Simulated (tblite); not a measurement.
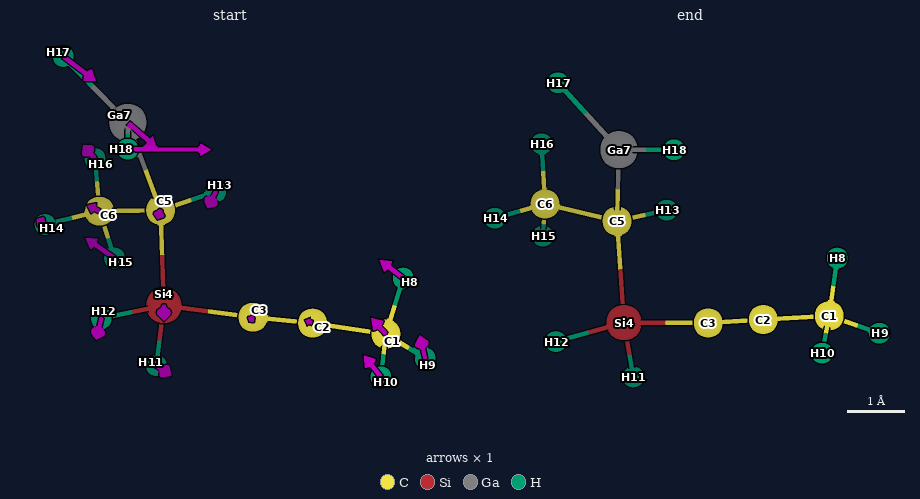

The structure of C₅H₁₁GaSi before (left) and after (right) a relaxation, at one scale. The purple arrows give the displacements, at their true length.

The picture is a ball-and-stick view, seen from a free direction.

All numbers below come from GFN2-xTB geometry optimisation, gas phase (tblite). 

Describe what moved and what it gained.

After 136 geometry steps the energy has fallen by 0.489 eV. The largest move after the best rigid fit is that of H18, 1.54 Å. By element the largest moves are H 1.54 Å, Ga 0.73 Å, C 0.48 Å, Si 0.43 Å. Near-neighbour distances that change, for instance: C5–Ga7 2.157 → 2.042 Å, Si4–C5 1.842 → 1.907 Å, Ga7–H17 1.663 → 1.600 Å, C1–C2 1.483 → 1.445 Å. Among the angles between lasting bonds that change: C5–Ga7–H18 113.3° → 129.0°, Si4–C5–C6 107.3° → 114.3°, C5–Ga7–H17 124.3° → 118.3°. Among other motions, groups turn about Si4–C5 by about 25°.

Timing: the GFN2-xTB geometry optimisation behind this (18 atoms in its input) took 1.8 s of wall time on one thread of Arm Neoverse N1, with a peak memory of 0.18 GiB. The host was shared with other jobs, which can slow a run.
